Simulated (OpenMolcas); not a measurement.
# Excited-state calculation of B$_{3}$H$_{3}$O$_{3}$ (part 1 of 3)

The run: excited-state calculation of B$_{3}$H$_{3}$O$_{3}$. Method and program: CASSCF/ANO-XS-VDZP, DKH2 (OpenMolcas 26.06).

The geometry comes from this level: PBE0-D4/def2-TZVP.

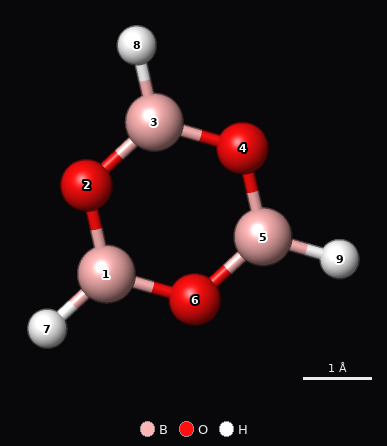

*The input geometry (ball-and-stick view, seen at a tilt; atoms are numbered from 1 in the order of the input).*

## The input
```
* B3H3O3 CASSCF

&GATEWAY
 Coord
 9
 bohr
 B      2.45966752     0.21883029    -0.80256669
 O      1.15802417    -1.99082647    -1.18070088
 B     -1.29805288    -2.21608183    -0.38229160
 O     -2.45173067    -0.21807439     0.79973210
 B     -1.16180362     1.99725154     1.18466931
 O      1.29370650     2.20890087     0.38096879
 H      4.59071167     0.40855879    -1.49779693
 H     -2.42243992    -4.13604357    -0.71337161
 H     -2.16808278     3.72748478     2.21116854
 Basis = ANO-XS-VDZP
 Group = NoSym
 RICD

&SEWARD
 Relativistic = R02E00

&RASSCF
 FileOrb = $CurrDir/step2.RasOrb
 Spin = 1
 Nactel = 6 0 0
 Inactive = 18
 Ras2 = 6
 CIRoot = 4 4 1
 OrbListing = Nothing
 OrbAppear = Compact

&RASSI
 NrOfJobIphs = 1 all
```

Hardware: 1 thread of AMD EPYC (Zen 3), 192 GiB of memory available, shared host.

Launched with:
```bash
export MOLCAS_MEM=1860
pymolcas step8.input > step8.log
```

## The program's output
```
--- Start Module: gateway ---

                                              &GATEWAY

                       available to each process: 1.9 GB of memory, 1 thread

++    Symmetry information:
      ---------------------

                    Character Table for C1

                             E
                    a        1  x, y, xy, Rz, z, xz, Ry, yz, Rx, I
--

++    Basis set information:
      ----------------------

      Basis set label: B.ANO-XS...3S2P1D.

      Electronic valence basis set:
      ------------------
      Associated Effective Charge   5.000000 au
      Associated Actual Charge      5.000000 au
      Nuclear Model: Finite nucleus - Gaussian distribution
        Gaussian exponent, Xi/bohr**(-2):  7.11787E+08

      Shell  nPrim  nBasis  Cartesian Spherical Contaminant
         s       8       3        X
         p       4       2        X
         d       1       1                 X

      Basis set label: O.ANO-XS...3S2P1D.

      Electronic valence basis set:
      ------------------
      Associated Effective Charge   8.000000 au
      Associated Actual Charge      8.000000 au
      Nuclear Model: Finite nucleus - Gaussian distribution
        Gaussian exponent, Xi/bohr**(-2):  5.86314E+08

      Shell  nPrim  nBasis  Cartesian Spherical Contaminant
         s       8       3        X
         p       4       2        X
         d       1       1                 X

      Basis set label: B.ANO-XS...3S2P1D.

      Electronic valence basis set:
      ------------------
      Associated Effective Charge   5.000000 au
      Associated Actual Charge      5.000000 au
      Nuclear Model: Finite nucleus - Gaussian distribution
        Gaussian exponent, Xi/bohr**(-2):  7.11787E+08

      Shell  nPrim  nBasis  Cartesian Spherical Contaminant
         s       8       3        X
         p       4       2        X
         d       1       1                 X

      Basis set label: O.ANO-XS...3S2P1D.

      Electronic valence basis set:
      ------------------
      Associated Effective Charge   8.000000 au
      Associated Actual Charge      8.000000 au
      Nuclear Model: Finite nucleus - Gaussian distribution
        Gaussian exponent, Xi/bohr**(-2):  5.86314E+08

      Shell  nPrim  nBasis  Cartesian Spherical Contaminant
         s       8       3        X
         p       4       2        X
         d       1       1                 X

      Basis set label: B.ANO-XS...3S2P1D.

      Electronic valence basis set:
      ------------------
      Associated Effective Charge   5.000000 au
      Associated Actual Charge      5.000000 au
      Nuclear Model: Finite nucleus - Gaussian distribution
        Gaussian exponent, Xi/bohr**(-2):  7.11787E+08

      Shell  nPrim  nBasis  Cartesian Spherical Contaminant
         s       8       3        X
         p       4       2        X
         d       1       1                 X

      Basis set label: O.ANO-XS...3S2P1D.

      Electronic valence basis set:
      ------------------
      Associated Effective Charge   8.000000 au
      Associated Actual Charge      8.000000 au
      Nuclear Model: Finite nucleus - Gaussian distribution
        Gaussian exponent, Xi/bohr**(-2):  5.86314E+08

      Shell  nPrim  nBasis  Cartesian Spherical Contaminant
         s       8       3        X
         p       4       2        X
         d       1       1                 X

      Basis set label: H.ANO-XS...2S1P.

      Electronic valence basis set:
      ------------------
      Associated Effective Charge   1.000000 au
      Associated Actual Charge      1.000000 au
      Nuclear Model: Finite nucleus - Gaussian distribution
        Gaussian exponent, Xi/bohr**(-2):  2.12482E+09

      Shell  nPrim  nBasis  Cartesian Spherical Contaminant
         s       4       2        X
         p       1       1        X
--

++    Molecular structure info:
      -------------------------

                    ************************************************
                    **** Cartesian Coordinates / bohr, angstrom ****
                    ************************************************

     Center  Label                x              y              z                     x              y              z
        1      B1               2.459668       0.218830      -0.802567              1.301600       0.115800      -0.424700
        2      O2               1.158024      -1.990826      -1.180701              0.612800      -1.053500      -0.624800
        3      B3              -1.298053      -2.216082      -0.382292             -0.686900      -1.172700      -0.202300
        4      O4              -2.451731      -0.218074       0.799732             -1.297400      -0.115400       0.423200
        5      B5              -1.161804       1.997252       1.184669             -0.614800       1.056900       0.626900
        6      O6               1.293707       2.208901       0.380969              0.684600       1.168900       0.201600
        7      H7               4.590712       0.408559      -1.497797              2.429300       0.216200      -0.792600
        8      H8              -2.422440      -4.136044      -0.713372             -1.281900      -2.188700      -0.377500
        9      H9              -2.168083       3.727485       2.211169             -1.147300       1.972500       1.170100

                    ***************************************
                    *    InterNuclear Distances / bohr    *
                    ***************************************

               1 B1            2 O2            3 B3            4 O4            5 B5            6 O6
    1 B1       0.000000
    2 O2       2.592266        0.000000
    3 B3       4.497320        2.592395        0.000000
    4 O4       5.184600        4.482755        2.592332        0.000000
    5 B5       4.497437        5.184722        4.497345        2.592249        0.000000
    6 O6       2.592412        4.482737        5.184617        4.482619        2.592346        0.000000
    7 H7       2.249598        4.200112        6.542984        7.434198        6.543012        4.200147
    8 H8       6.542771        4.200009        2.249470        4.200098        6.542864        7.434087
    9 H9       6.542884        7.434168        6.542857        4.200005        2.249446        4.199966

               7 H7            8 H8            9 H9
    7 H7       0.000000
    8 H8       8.393630        0.000000
    9 H9       8.393628        8.393611        0.000000

                    *******************************************
                    *    InterNuclear Distances / angstrom    *
                    *******************************************

               1 B1            2 O2            3 B3            4 O4            5 B5            6 O6
    1 B1       0.000000
    2 O2       1.371768        0.000000
    3 B3       2.379879        1.371836        0.000000
    4 O4       2.743572        2.372172        1.371803        0.000000
    5 B5       2.379941        2.743637        2.379892        1.371759        0.000000
    6 O6       1.371846        2.372162        2.743581        2.372100        1.371811        0.000000
    7 H7       1.190436        2.222604        3.462398        3.934008        3.462413        2.222622
    8 H8       3.462285        2.222549        1.190368        2.222596        3.462335        3.933949
    9 H9       3.462345        3.933992        3.462331        2.222547        1.190355        2.222526

               7 H7            8 H8            9 H9
    7 H7       0.000000
    8 H8       4.441718        0.000000
    9 H9       4.441717        4.441708        0.000000

                    **************************************
                    *    Valence Bond Angles / degree    *
                    **************************************
                          Atom centers                 Phi
                      2 O2       1 B1       6 O6       119.68
                      2 O2       1 B1       7 H7       120.16
                      6 O6       1 B1       7 H7       120.16
                      1 B1       2 O2       3 B3       120.32
                      2 O2       3 B3       4 O4       119.68
                      2 O2       3 B3       8 H8       120.16
                      4 O4       3 B3       8 H8       120.17
                      3 B3       4 O4       5 B5       120.33
                      4 O4       5 B5       6 O6       119.67
                      4 O4       5 B5       9 H9       120.17
                      6 O6       5 B5       9 H9       120.16
                      1 B1       6 O6       5 B5       120.32

           ***************************************************************
           *              Valence Dihedral Angles / degree               *
           ***************************************************************
                    Atom centers                       Phi1     Phi2     Theta
           2 O2       1 B1       6 O6       5 B5        119.68   120.32    -0.01
           3 B3       2 O2       1 B1       6 O6        120.32   119.68     0.02
           3 B3       2 O2       1 B1       7 H7        120.32   120.16  -179.99
           1 B1       2 O2       3 B3       4 O4        120.32   119.68    -0.01
           1 B1       2 O2       3 B3       8 H8        120.32   120.16   180.00
           2 O2       3 B3       4 O4       5 B5        119.68   120.33     0.00
           5 B5       4 O4       3 B3       8 H8        120.33   120.17   179.99
           3 B3       4 O4       5 B5       6 O6        120.33   119.67     0.00
           3 B3       4 O4       5 B5       9 H9        120.33   120.17  -179.99
           5 B5       6 O6       1 B1       7 H7        120.32   120.16   180.00
           1 B1       6 O6       5 B5       4 O4        120.32   119.67    -0.00
           1 B1       6 O6       5 B5       9 H9        120.32   120.16   180.00
--

            Nuclear Potential Energy            201.50109346 au

--- Stop Module: gateway /rc=_RC_ALL_IS_WELL_ ---

--- Start Module: seward ---

                                              &SEWARD

                       available to each process: 1.9 GB of memory, 1 thread

               SEWARD will generate:
                  Multipole Moment integrals up to order  2
                  Kinetic Energy integrals
                  Nuclear Attraction integrals (finite nuclei - Gaussian type)
                  One-Electron Hamiltonian integrals
                  Velocity integrals
                  Relativistic Douglas-Kroll-Hess integrals:
                    - Parametrization         : EXP
                    - DKH order of Hamiltonian: 2
                    - DKH order of Properties : 0
                         - multipole moment operators
                         - electric potential operators
                         - contact operators
                  Orbital angular momentum around ( -0.0000   0.0000  -0.0000 )
                  Velocity quadrupole around ( -0.0000   0.0000  -0.0000 )
                  RI decomposed two-electron repulsion integrals stored Cholesky style
                   - acCD auxiliary basis
                   - CD Threshold:   1.00E-04

                   Integrals are discarded if absolute value <: 1.00E-14
                   Integral cutoff threshold is set to       <: 1.00E-16

            Nuclear Potential Energy            201.50109346 au

      Basis set specifications :
      Symmetry species         a
      Basis functions           99

--- Stop Module: seward /rc=_RC_ALL_IS_WELL_ ---
--- Module seward spent 1 second ---

--- Start Module: rasscf ---

                                              &RASSCF

                       available to each process: 1.9 GB of memory, 1 thread

      Header of the ONEINT file:
      --------------------------

      OrdInt status: non-squared

      Cartesian coordinates in angstrom:
      -----------------------------------------------------
      No.  Label        X            Y            Z
      -----------------------------------------------------
       1   B1         1.30160000   0.11580000  -0.42470000
       2   O2         0.61280000  -1.05350000  -0.62480000
       3   B3        -0.68690000  -1.17270000  -0.20230000
       4   O4        -1.29740000  -0.11540000   0.42320000
       5   B5        -0.61480000   1.05690000   0.62690000
       6   O6         0.68460000   1.16890000   0.20160000
       7   H7         2.42930000   0.21620000  -0.79260000
       8   H8        -1.28190000  -2.18870000  -0.37750000
       9   H9        -1.14730000   1.97250000   1.17010000
      -----------------------------------------------------
      Nuclear repulsion energy =  201.50109346

++    Wave function specifications:
      -----------------------------

      Number of closed shell electrons          36
      Number of electrons in active shells       6
      Max number of holes in RAS1 space          0
      Max nr of electrons in RAS3 space          0
      Number of inactive orbitals               18
      Number of active orbitals                  6
      Number of secondary orbitals              75
      Spin quantum number                      0.0
      State symmetry                             1
--

++    Orbital specifications:
      -----------------------
```

Run time: the OpenMolcas run behind this (9 atoms in its input) needed 8.4 s of wall time on one thread of AMD EPYC 7R43 (Zen 3). The machine was shared with other jobs, which can slow a run.
